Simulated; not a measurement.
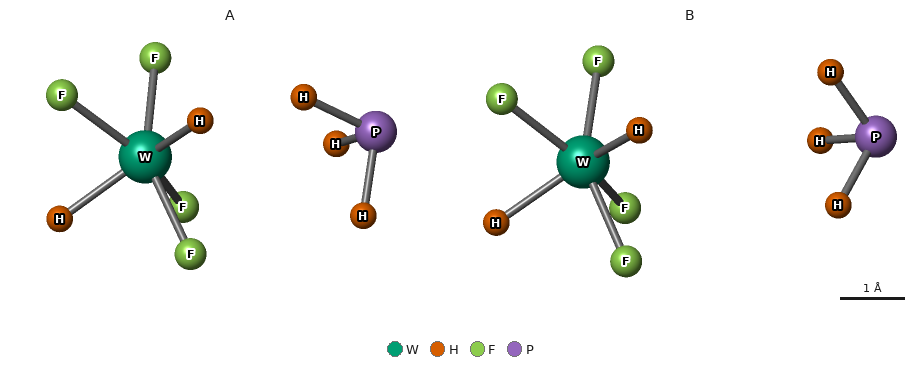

Two geometries of WPH5F4, drawn at one scale. One is the start of a relaxation, the other its converged end. A ball-and-stick model, seen face on.

These are results of an electronic-structure code, RHF/def2-SVP, not measurements. Set-up: no spin polarisation; force threshold 0.03 eV/Å; at most 50 steps.

**Which of the two is the end point?**

Structure B is the relaxed one. The run was meant to prepare an end point of a later path (reaction) calculation, from a guessed geometry; whether the relaxed structure still is that end point isn't judged here. Over 11 geometry steps the energy falls by 5.55 kcal/mol. The largest force component goes from 0.7 to 0.019 eV/Å. The forces were under the threshold at step 7 (counted from 0), but the run went on from there. The largest move after the best rigid fit is that of an H atom, 1.13 Å. Largest moves by element: H 1.13 Å, P 0.65 Å, F 0.40 Å, W 0.36 Å. Near-neighbour distances that change, for instance: H–W 2.712 → 4.158 Å, H–W 1.698 → 1.665 Å, F–W 1.859 → 1.851 Å, H–P 1.419 → 1.415 Å. Among the angles between lasting bonds that change: H–W–F 130.5° → 126.9°, F–W–H 90.4° → 93.6°, F–W–H 124.0° → 126.4°. Cost: 39 s on 2 threads of Arm Neoverse V1 (shared host), peak memory 0.32 GiB.

Limits of the set-up: Hartree-Fock leaves out electron correlation.
